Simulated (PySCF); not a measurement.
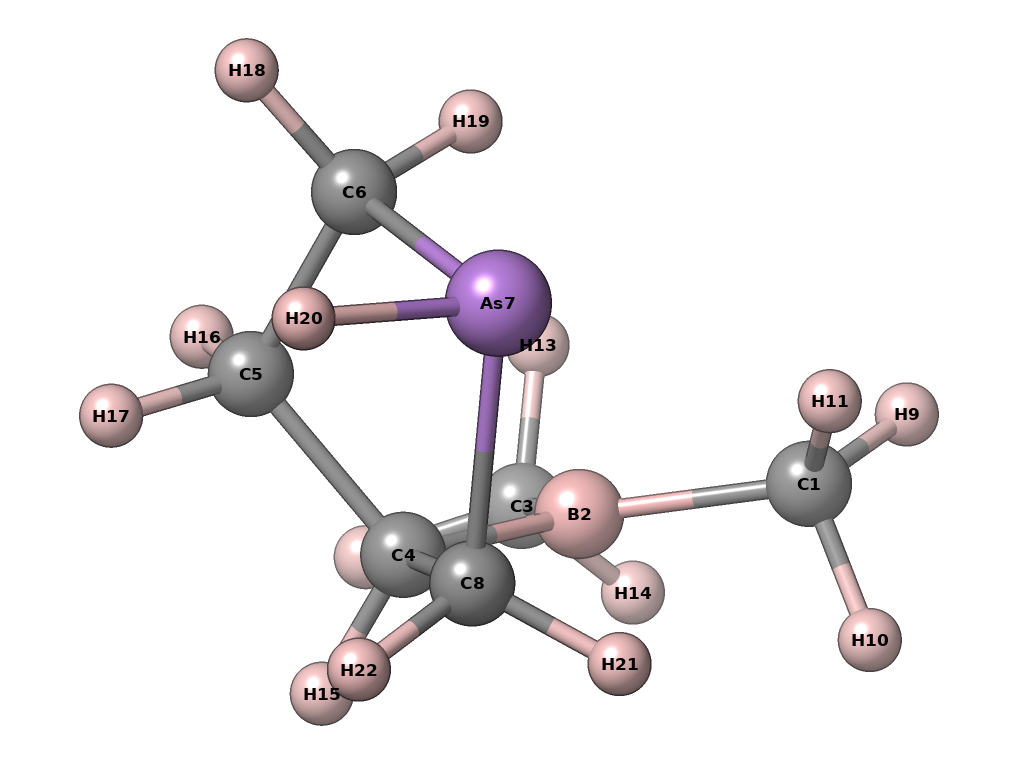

C4 lies behind C8. The molecule seen a little off the C8–C4 bond, C8 in front. Depth is shown by fading: the farther an atom, the more it takes the colour of the background. The geometry was computed by an optimisation with PBE0-D3(BJ)/def2-SVP. No frequency run is at hand to confirm it as a minimum.

What is the torsion angle As7–C8–C4–C5? The sign is positive where the front bond must turn clockwise to cover the back bond.

Answer. −38°, synclinal (gauche).

The PBE0-D3(BJ)/def2-SVP geometry optimisation behind this (22 atoms in its input) took 6.2 min of wall time on one thread of Intel Xeon at 2.5 GHz, with a peak memory of 0.92 GiB. The host was shared with other jobs, which can slow a run.
